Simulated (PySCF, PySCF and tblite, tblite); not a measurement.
# C₄H₁₀Ge: telling isomers apart by computed NMR, part 3 of 3

PySCF and tblite. Atoms count from 0.

## 13. Couplings, isomer B, conformer 2: B3LYP/6-31G*+pcJ-1

Job settings and geometry (Å):

```
{"job": {"xc": "B3LYP", "basis": {"default": "6-31G*", "H": "pcJ-1"}, "nuclei": ["H", "F", "P", "Si", "B"], "kind": "j"}, "charge": 0, "multiplicity": 1}
C      2.342588    -0.258147     0.283847
C      0.852862    -0.361955    -0.013373
C      0.134116     0.941559     0.144527
C     -1.177046     1.078957    -0.005246
Ge    -2.379085    -0.376801    -0.455338
H      2.816852     0.455092    -0.387426
H      2.505594     0.071333     1.308040
H      2.826908    -1.223279     0.153997
H      0.392053    -1.101892     0.650267
H      0.704727    -0.722694    -1.037266
H      0.752207     1.797804     0.391427
H     -1.617482     2.059456     0.122997
H     -3.782129     0.122441    -0.570044
H     -2.363931    -1.462513     0.574054
H     -2.016520    -1.024136    -1.754542
```

The log of the run:

```text
coarse grid: 52856 points
cycle   1  E = -2235.1227876086  dE = -2.747e-01  |g| = 5.800e-01  |ddm| = 3.212e+00
cycle   2  E = -2235.0958075053  dE =  2.698e-02  |g| = 6.847e-01  |ddm| = 1.046e+00
cycle   3  E = -2235.1855376540  dE = -8.973e-02  |g| = 3.217e-02  |ddm| = 6.265e-01
cycle   4  E = -2235.1857533274  dE = -2.157e-04  |g| = 2.157e-02  |ddm| = 5.701e-02
cycle   5  E = -2235.1858643736  dE = -1.110e-04  |g| = 7.968e-03  |ddm| = 2.513e-02
cycle   6  E = -2235.1858805038  dE = -1.613e-05  |g| = 2.488e-03  |ddm| = 9.186e-03
cycle   7  E = -2235.1858820646  dE = -1.561e-06  |g| = 1.992e-04  |ddm| = 2.127e-03
final grid: 111592 points
cycle   8  E = -2235.1858436309  dE = -4.836e-08  |g| = 2.192e-04  |ddm| = 1.555e-03
cycle   9  E = -2235.1858436248  dE =  6.120e-09  |g| = 2.692e-04  |ddm| = 4.322e-04
cycle  10  E = -2235.1858436429  dE = -1.818e-08  |g| = 4.079e-05  |ddm| = 2.392e-04
cycle  11  E = -2235.1858436434  dE = -4.147e-10  |g| = 1.199e-05  |ddm| = 4.666e-05
converged SCF energy = -2235.1858436434

Indirect spin-spin couplings (Hz)
  i      j    bonds     total        FC       PSO       DSO        SD
  5 H    6 H    2    -13.042   -12.590     2.215    -2.666         -
  5 H    7 H    2    -14.079   -13.585     2.232    -2.725         -
  5 H    8 H    3     15.603    16.346     1.965    -2.708         -
  5 H    9 H    3      4.871     4.827     0.414    -0.370         -
  5 H   10 H    4      0.204    -0.257    -0.619     1.079         -
  5 H   11 H    5     -0.215    -0.052     0.553    -0.716         -
  5 H   12 H    6     -0.785     0.130     0.466    -1.380         -
  5 H   13 H    6     -0.217     0.081     0.515    -0.814         -
  6 H    7 H    2    -14.046   -13.552     2.233    -2.727         -
  6 H    8 H    3      4.920     4.860     0.405    -0.345         -
  6 H    9 H    3     15.846    16.599     1.972    -2.725         -
  6 H   10 H    4      0.179    -0.236    -0.516     0.931         -
  6 H   11 H    5     -0.201    -0.039     0.546    -0.708         -
  6 H   12 H    6     -0.858     0.067     0.455    -1.380         -
  6 H   14 H    6     -0.237     0.064     0.506    -0.808         -
  7 H    8 H    3      3.745     3.675     0.379    -0.309         -
  7 H    9 H    3      3.943     3.883     0.380    -0.320         -
  7 H   10 H    4     -0.331     0.056     1.191    -1.577         -
  7 H   12 H    6     -0.934     0.045     0.484    -1.462         -
  8 H    9 H    2    -19.662   -19.920     1.771    -1.513         -
  8 H   10 H    3      4.934     5.438     1.532    -2.036         -
  8 H   11 H    4     -3.625    -3.078     0.992    -1.539         -
  8 H   12 H    5     -2.228     0.212     0.470    -2.909         -
  8 H   13 H    5      2.062     0.618    -1.074     2.518         -
  8 H   14 H    5      3.181     3.136    -0.141     0.185         -
  9 H   10 H    3      4.089     4.541     1.448    -1.900         -
  9 H   11 H    4     -4.045    -3.518     0.987    -1.513         -
  9 H   12 H    5     -2.114     0.178     0.471    -2.762         -
  9 H   13 H    5      2.985     3.093    -0.017    -0.090         -
  9 H   14 H    5      2.262     0.857    -1.009     2.413         -
 10 H   11 H    3     13.722    13.820    -0.046    -0.052         -
 10 H   12 H    4      0.426     1.664     0.753    -1.991         -
 10 H   13 H    4     -2.413    -1.597     0.757    -1.572         -
 10 H   14 H    4     -2.426    -1.628     0.756    -1.555         -
 11 H   12 H    3      1.564     1.539     0.063    -0.038         -
 11 H   13 H    3      2.741     4.889     0.931    -3.080         -
 11 H   14 H    3      2.927     5.092     0.939    -3.105         -
 12 H   13 H    2      4.269     7.955     0.868    -4.555         -
 12 H   14 H    2      4.461     8.154     0.868    -4.561         -
 13 H   14 H    2      2.153     5.553     0.796    -4.196         -
```

Run time: 66 s. Hardware: 1 thread of Intel Xeon at 2.50GHz, shared host; peak memory 1.1 GiB.

In short: HOMO -6.98 eV, LUMO -0.17 eV; dipole 0.97 D.

## 14. Averages, isomer B: properties at wB97X-D/pcSseg-1 in acetone

Job settings and geometry (Å):

```
{"job": {"study": "conf", "smiles": "CC/C=[CH]\\[GeH3]", "search": {"seed": 8473, "n_embed": 60, "ff_keep": 14, "window": 2.5, "nmax": 6, "temps": [250, 298.15, 350], "t_ref": 298.15, "order": 0.002}, "level": {"nmr": {"xc": "wB97X-D", "basis": "pcSseg-1", "solvent": "acetone"}, "sp": {"xc": "B3LYP", "basis": "def2-SVP", "solvent": "acetone"}, "j": {"xc": "B3LYP", "basis": {"default": "6-31G*", "H": "pcJ-1"}, "nuclei": ["H", "F", "P", "Si", "B"]}}, "kind": "conf"}, "charge": 0, "multiplicity": 1}
C     -2.104053    -0.115571     0.326788
C     -0.960040     0.167930    -0.645669
C      0.012206     1.133150    -0.055141
C      1.262476     0.837964     0.273150
Ge     2.120937    -0.892097     0.040424
H     -1.714437    -0.547216     1.246493
H     -2.631944     0.803142     0.574284
H     -2.812773    -0.813965    -0.111687
H     -1.369171     0.584987    -1.570131
H     -0.442868    -0.765666    -0.886970
H     -0.381318     2.128791     0.125160
H      1.877473     1.613824     0.713263
H      2.219584    -1.303261    -1.395356
H      1.408240    -1.994647     0.758987
H      3.511274    -0.829377     0.584494
```

The log of the run:

```text
conformer  sym    E(xTB)   E(DFT)   G(298.15 K)  weight  dipole/D
    1     C1      0.000    0.000    0.000   0.9406    1.339
    2     Cs      0.930    1.358    1.636   0.0594    1.133

mean shielding (ppm) by class
class atoms           250 K   298.15 K      350 K
  0 C  0            171.283    171.301    171.319
  1 C  1            153.385    153.499    153.616
  2 C  2             22.246      22.23     22.214
  3 C  3             65.521     65.445     65.366
  4 Ge 4           1605.877   1605.903   1605.931
  5 H  5,6,7         30.698     30.696     30.693
  6 H  8,9           29.636     29.635     29.634
  7 H  10            24.775     24.778     24.781
  8 H  11            26.034     26.028     26.021
  9 H  12,13,14      28.139      28.14     28.142
```

It took 5.3 min on 1 thread of Intel Xeon at 2.50GHz, shared host. This counts the runs that the step sums up.

The search (ETKDG and KDG, UFF, GFN2-xTB) embedded 60 structures, kept 4 distinct ones after the force field and 2 after xTB; 2 were carried on (window 2.5 kcal/mol at the search's own energies). Energies: B3LYP/def2-SVP in acetone with D3(BJ).

Conformer by conformer (298 K):

| no. | group | mirror pair | ΔE xTB | ΔE DFT | ΔG | weight (%) | μ (D) | C0–C1–C2–C3 (°) | A, B, C (GHz) |
| --- | --- | --- | --- | --- | --- | --- | --- | --- | --- |
| 1 | C1 | yes | 0.00 | 0.00 | 0.00 | 94.1 | 1.34 | 113 | 7.03, 1.38, 1.24 |
| 2 | Cs | no | 0.93 | 1.36 | 1.64 | 5.9 | 1.13 | -177 | 9.09, 1.24, 1.12 |

Energies in kcal/mol. ΔG holds xTB vibrations and rotation, symmetry numbers and mirror pairs.

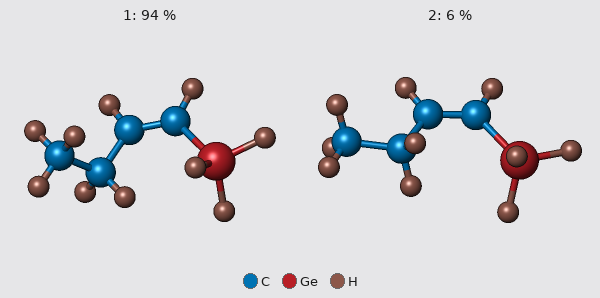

Conformers, most populated first.

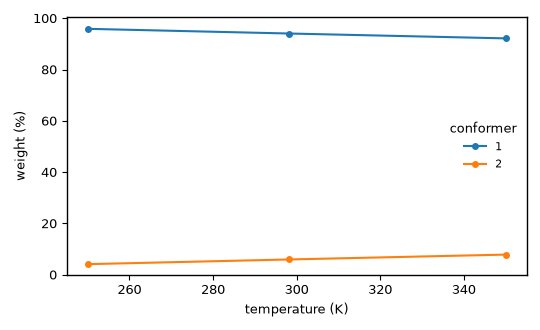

Weights against temperature.

Other ways of weighting, at the same temperature:

| scheme | 1 | 2 | mean μ (D) |
| --- | --- | --- | --- |
| DFT free energy | 94 | 6 | 1.33 |
| DFT energy, symmetry counted | 95 | 5 | 1.33 |
| DFT energy alone | 91 | 9 | 1.32 |
| xTB energy, symmetry counted | 91 | 9 | 1.32 |
| xTB free energy | 88 | 12 | 1.31 |
| lowest conformer only | 100 | 0 | 1.34 |
| equal weights | 50 | 50 | 1.24 |
| conformers found from three starts alone | 100 | 0 | 1.34 |

Shifts against references run at the same level (13C TMS 188.0, 1H TMS 31.81 ppm of shielding), by class of atoms, at 298 K:

| atoms | environment | no. 1 | no. 2 | average |
| --- | --- | --- | --- | --- |
| C2 | alkene CH | 165.7 | 166.5 | 165.7 |
| C3 | alkene CH | 122.3 | 126.4 | 122.5 |
| C1 | allylic sp3 CH2 | 34.8 | 28.6 | 34.5 |
| C0 | methyl carbon | 16.7 | 15.7 | 16.7 |
| H10 | hydrogen on an alkene CH | 7.04 | 6.90 | 7.03 |
| H11 | hydrogen on an alkene CH | 5.76 | 6.12 | 5.78 |
| H12, H13, H14 | hydrogen on a germanium bonded to C | 3.67 | 3.59 | 3.67 |
| H8, H9 | hydrogen on an allylic sp3 CH2 | 2.17 | 2.20 | 2.17 |
| H5, H6, H7 | hydrogen on a methyl carbon | 1.10 | 1.23 | 1.11 |
| Ge4 | germanium bonded to C, 3 H | 1606 (σ) | 1607 (σ) | 1606 (σ) |

Couplings (Hz, B3LYP/6-31G*+pcJ-1; one pair named for each class), from conformers that hold 100 % of the weight:

| pair | bonds | no. 1 | no. 2 | average |
| --- | --- | --- | --- | --- |
| H5–H6 | 2 | -13.6 | -13.7 | -13.6 |
| H8–H9 | 2 | -12.4 | -19.7 | -12.8 |
| H12–H13 | 2 | 3.9 | 3.6 | 3.9 |
| H10–H11 | 3 | 13.0 | 13.7 | 13.0 |
| H5–H8 | 3 | 7.8 | 8.2 | 7.8 |
| H8–H10 | 3 | 7.8 | 4.5 | 7.6 |
| H11–H12 | 3 | 2.3 | 2.4 | 2.3 |
| H8–H11 | 4 | -1.3 | -3.8 | -1.5 |
| H10–H12 | 4 | -1.3 | -1.5 | -1.3 |

Effective distances for nuclear Overhauser effects, ⟨r⁻⁶⟩^(−1/6) over all pairs of two classes (Å): H10···H11 2.39; H5···H8 2.61; H8···H10 2.70; H5···H10 2.98; H8···H12 3.25; H11···H12 3.28; H8···H11 3.85.

## 15. Shieldings, isomer A, conformer 1: HSE06/pcSseg-1 in dichloromethane

Job settings and geometry (Å):

```
{"job": {"xc": "HSE06", "basis": "pcSseg-1", "solvent": "dichloromethane", "kind": "nmr", "pop": false}, "charge": 0, "multiplicity": 1}
C     -2.234753     0.265821    -0.895768
C     -1.504645    -0.216034     0.361527
C     -0.050427    -0.444150     0.074921
C      0.949422     0.269417     0.609258
Ge     2.811397    -0.000844     0.181321
H     -1.814742     1.213387    -1.235774
H     -3.293531     0.409226    -0.680492
H     -2.137651    -0.466836    -1.697849
H     -1.621863     0.523545     1.159882
H     -1.957384    -1.155714     0.694238
H      0.153378    -1.238325    -0.643914
H      0.697255     1.057184     1.322307
H      3.611431    -0.339819     1.393232
H      2.970237    -1.102958    -0.807918
H      3.417462     1.234090    -0.394516
```

The log of the run:

```text
coarse grid: 52856 points
cycle   1  E = -2234.6446229834  dE = -4.019e-01  |g| = 9.263e-01  |ddm| = 3.391e+00
cycle   2  E = -2234.6127017494  dE =  3.192e-02  |g| = 9.588e-01  |ddm| = 9.797e-01
cycle   3  E = -2234.7189307243  dE = -1.062e-01  |g| = 8.579e-02  |ddm| = 6.338e-01
cycle   4  E = -2234.7202802026  dE = -1.349e-03  |g| = 1.941e-02  |ddm| = 9.032e-02
cycle   5  E = -2234.7203816584  dE = -1.015e-04  |g| = 5.090e-03  |ddm| = 2.226e-02
cycle   6  E = -2234.7203879934  dE = -6.335e-06  |g| = 7.309e-04  |ddm| = 5.284e-03
final grid: 111592 points
cycle   7  E = -2234.7203863971  dE = -9.976e-08  |g| = 6.627e-04  |ddm| = 1.916e-03
cycle   8  E = -2234.7203862922  dE =  1.049e-07  |g| = 8.610e-04  |ddm| = 1.463e-03
cycle   9  E = -2234.7203864554  dE = -1.632e-07  |g| = 1.025e-04  |ddm| = 7.745e-04
cycle  10  E = -2234.7203864578  dE = -2.373e-09  |g| = 3.928e-05  |ddm| = 1.026e-04
cycle  11  E = -2234.7203864582  dE = -3.806e-10  |g| = 2.826e-06  |ddm| = 3.174e-05
converged SCF energy = -2234.7203864582

GIAO shielding tensors (ppm)
atom      isotropic    diamagn.    paramagn.     s11        s22        s33       span
  0 C      168.766     247.282     -78.516    157.187    164.332    184.778     27.590
  1 C      148.424     247.954     -99.530    135.787    140.469    169.016     33.229
  2 C       18.197     257.399    -239.202   -114.215     28.702    140.103    254.318
  3 C       59.753     258.531    -198.778    -43.967     64.460    158.767    202.734
  4 Ge    1564.444    2753.811   -1189.368   1467.747   1537.125   1688.459    220.711
  5 H       30.794      30.323       0.471     26.925     29.573     35.883      8.958
  6 H       30.337      27.900       2.436     26.140     27.401     37.469     11.328
  7 H       30.446      29.768       0.678     26.649     28.743     35.946      9.298
  8 H       29.425      31.789      -2.365     25.638     29.376     33.261      7.624
  9 H       29.238      30.240      -1.002     25.467     27.959     34.288      8.821
 10 H       24.795      34.100      -9.306     20.915     23.489     29.980      9.065
 11 H       25.471      33.128      -7.657     23.440     24.231     28.742      5.302
 12 H       28.008      28.441      -0.432     21.537     22.685     39.804     18.267
 13 H       28.157      28.996      -0.839     21.793     23.693     38.985     17.191
 14 H       28.016      28.635      -0.618     21.555     22.822     39.672     18.117
```

Wall time 68 s (1 thread of Intel Xeon at 2.50GHz, shared host); peak memory 1.1 GiB.

This run: HOMO -7.01 eV, LUMO -0.37 eV; dipole 1.43 D.

## 16. The ensemble, isomer A: properties at HSE06/pcSseg-1 in dichloromethane

Job settings and geometry (Å):

```
{"job": {"study": "conf", "smiles": "CC/C=[CH]/[GeH3]", "search": {"seed": 8473, "n_embed": 60, "ff_keep": 14, "window": 2.5, "nmax": 6, "temps": [250, 298.15, 350], "t_ref": 298.15, "order": 0.002}, "level": {"nmr": {"xc": "HSE06", "basis": "pcSseg-1", "solvent": "dichloromethane"}, "alter": {"geometry": "GFN1-xTB"}, "change": "HSE06/pcSseg-1; solvent dichloromethane; GFN1-xTB geometries"}, "kind": "conf"}, "charge": 0, "multiplicity": 1}
C     -2.234753     0.265821    -0.895768
C     -1.504645    -0.216034     0.361527
C     -0.050427    -0.444150     0.074921
C      0.949422     0.269417     0.609258
Ge     2.811397    -0.000844     0.181321
H     -1.814742     1.213387    -1.235774
H     -3.293531     0.409226    -0.680492
H     -2.137651    -0.466836    -1.697849
H     -1.621863     0.523545     1.159882
H     -1.957384    -1.155714     0.694238
H      0.153378    -1.238325    -0.643914
H      0.697255     1.057184     1.322307
H      3.611431    -0.339819     1.393232
H      2.970237    -1.102958    -0.807918
H      3.417462     1.234090    -0.394516
```

The log of the run:

```text
conformer  sym    E(xTB)   E(DFT)   G(298.15 K)  weight  dipole/D
    1     C1      0.000    0.000    0.000   1.0000    1.429

mean shielding (ppm) by class
class atoms           250 K   298.15 K      350 K
  0 C  0            168.766    168.766    168.766
  1 C  1            148.424    148.424    148.424
  2 C  2             18.197     18.197     18.197
  3 C  3             59.753     59.753     59.753
  4 Ge 4           1564.444   1564.444   1564.444
  5 H  5,6,7         30.525     30.525     30.525
  6 H  8,9           29.331     29.331     29.331
  7 H  10            24.795     24.795     24.795
  8 H  11            25.471     25.471     25.471
  9 H  12,13,14      28.061     28.061     28.061
```

Run time: 68 s. Hardware: 1 thread of Intel Xeon at 2.50GHz, shared host. This counts the runs that the step sums up.

Against the first level, at 298 K (shieldings, ppm; largest changes first):

| atoms | wB97X-D/pcSseg-1 in acetone | HSE06/pcSseg-1 in dichloromethane | change |
| --- | --- | --- | --- |
| C3 | 63.6 | 59.8 | -3.9 |
| C2 | 21.8 | 18.2 | -3.6 |
| C1 | 151.6 | 148.4 | -3.2 |
| C0 | 170.7 | 168.8 | -2.0 |
| Ge4 | 1565 | 1564 | -1 |
| H10 | 25.20 | 24.80 | -0.41 |
| H11 | 25.87 | 25.47 | -0.40 |
| H8, H9 | 29.55 | 29.33 | -0.22 |
| H5, H6, H7 | 30.71 | 30.52 | -0.19 |
| H12, H13, H14 | 28.16 | 28.06 | -0.10 |

Weights: from B3LYP/def2-SVP in acetone energies 1: 100 %; from HSE06/pcSseg-1 in dichloromethane energies 1: 100 % (with a dispersion term where the level has one and the same thermal terms, so they don't follow from the SCF energies alone). Times: 2.7 min and 68 s.

## 17. Assigning the signals

Job settings and geometry (Å):

```
{"job": {"study": "set", "relation": "E/Z isomers", "members": [{"smiles": "[CH3:1][CH2:2]/[CH:3]=[CH:4]/[GeH3:5]"}, {"smiles": "[CH3:1][CH2:2]/[CH:3]=[CH:4]\\[GeH3:5]"}], "charge": 0, "search": {"seed": 8473, "n_embed": 60, "ff_keep": 14, "window": 2.5, "nmax": 6, "temps": [250, 298.15, 350], "t_ref": 298.15, "order": 0.002}, "level": {"nmr": {"xc": "wB97X-D", "basis": "pcSseg-1", "solvent": "acetone"}, "sp": {"xc": "B3LYP", "basis": "def2-SVP", "solvent": "acetone"}, "j": {"xc": "B3LYP", "basis": {"default": "6-31G*", "H": "pcJ-1"}, "nuclei": ["H", "F", "P", "Si", "B"]}}, "dp4": {"C": [2.0, 10], "H": [0.15, 10]}, "second_levels": [{"nmr": {"xc": "HSE06", "basis": "pcSseg-1", "solvent": "dichloromethane"}, "wide": true, "alter": {"geometry": "GFN1-xTB"}, "change": "HSE06/pcSseg-1; solvent dichloromethane; GFN1-xTB geometries"}], "kind": "set"}, "charge": 0, "multiplicity": 1}
C     -2.268009     0.223346    -0.903015
C     -1.496914    -0.174761     0.355456
C     -0.048480    -0.385967     0.053469
C      0.954812     0.270635     0.620241
Ge     2.822453    -0.012473     0.192755
H     -1.867637     1.147546    -1.314158
H     -3.320090     0.373476    -0.672201
H     -2.188407    -0.552715    -1.661155
H     -1.609647     0.597561     1.119244
H     -1.917141    -1.105451     0.748851
H      0.158667    -1.132257    -0.705210
H      0.729731     1.015733     1.374933
H      3.603518    -0.441946     1.394253
H      2.976823    -1.059010    -0.861007
H      3.465907     1.244272    -0.302004
```

The log of the run:

```text
isomer  G rel   conformers  SMILES
A     0.000      1   CC/C=[CH]/[GeH3]
B     1.205      2   CC/C=[CH]\[GeH3]

signals of isomer A at the second level: probabilities [0.99917, 0.00083]
```

The 2 candidates (E/Z isomers), with energies and dipoles from their ensembles above, at 298 K; shieldings at wB97X-D/pcSseg-1 in acetone:

| isomer | SMILES | conformers | ΔE | ΔG | μ rms (D) |
| --- | --- | --- | --- | --- | --- |
| A | CC/C=[CH]/[GeH3] | 1 | 0.00 | 0.00 | 1.48 |
| B | CC/C=[CH]\[GeH3] | 2 | 0.96 | 1.21 | 1.33 |

Energies in kcal/mol.

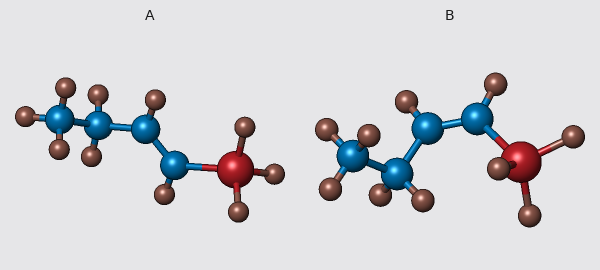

The leading conformer of each candidate.

The signals of isomer A, computed at a second level (HSE06/pcSseg-1 in dichloromethane on GFN1-xTB geometries), stand in for a spectrum. The test takes 4 C values, 5 H values (hydrogens on carbon alone). Each candidate's shieldings are matched to them by assigned atoms (like hydrogens of one group may swap) by a straight-line fit, or by a shift alone where signals are few or close (slope 1; a small slope inflates the errors), and the errors are weighed by Student-t tails (C: width 2.0 ppm, H: width 0.15 ppm).

| candidate | C slope | C mean error | C largest | H slope | H mean error | H largest | P(C) | P(H) | P(all) |
| --- | --- | --- | --- | --- | --- | --- | --- | --- | --- |
| A | 0.99 | 0.4 | 0.5 | 0.96 | 0.01 | 0.01 | 79.4 | 99.7 | 99.9 |
| B | 0.99 | 1.1 | 1.3 | 1.00 | 0.15 | 0.30 | 20.6 | 0.3 | 0.1 |

Errors in ppm, probabilities in per cent.

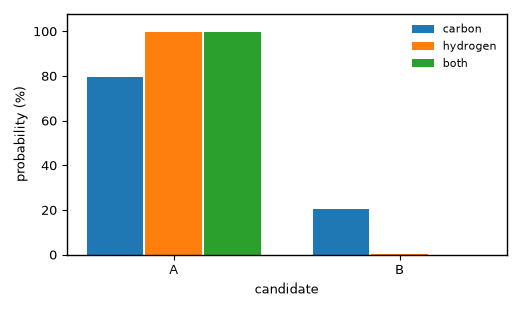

Probabilities for the signals of isomer A.

## 18. Outcome

The summary covers parts 1 to 3.

| quantity | value |
| --- | --- |
| conformers, isomer A | 1; the first in weight is no. 1 (C1), 100 % at 298 K |
| root-mean-square dipole, isomer A | 1.48 D |
| averaged 13C shifts, isomer A (wB97X-D/pcSseg-1 in acetone) | 166.2, 124.3, 36.3, 17.2 ppm |
| averaged 1H shifts, isomer A (wB97X-D/pcSseg-1 in acetone) | 6.60, 5.94, 3.65, 2.26, 1.09 ppm |
| conformers, isomer B | 2; the first in weight is no. 1 (C1), 94 % at 298 K |
| root-mean-square dipole, isomer B | 1.33 D |
| averaged 13C shifts, isomer B (wB97X-D/pcSseg-1 in acetone) | 165.7, 122.5, 34.5, 16.7 ppm |
| averaged 1H shifts, isomer B (wB97X-D/pcSseg-1 in acetone) | 7.03, 5.78, 3.67, 2.17, 1.11 ppm |
| lowest in free energy | isomer A |
| signals of A (HSE06/pcSseg-1 in dichloromethane on GFN1-xTB geometries) | best fit A, 100 % |

What this shows: The search found one conformer for isomer A in the window, so the averages are its own values. Spin-orbit coupling is left out, which matters at and beside the heavy atoms. At 298 K conformer 1 holds 94 % of the ensemble for isomer B (96 % at 250 K, 92 % at 350 K). Among conformers of isomer B over 5 %, C1 differs by 6.2 ppm, while the average moves by 0.2 ppm from 250 to 350 K. Among vicinal couplings, H8–H10 differs most between the conformers listed (7.8 for no. 1, 4.5 for no. 2; average 7.6 Hz). Conformer 2 of isomer B (6 % of the weight) has an imaginary mode: no true minimum, yet counted in the averages. Going from wB97X-D/pcSseg-1 in acetone to HSE06/pcSseg-1 in dichloromethane moves C3 of isomer A most, by 3.9 ppm of raw shielding (the geometries differ too). The test names the right isomer, A, with 100 %. The stand-in spectrum is computed, so it shares conformers and some errors with the candidates; a measured one would test harder.
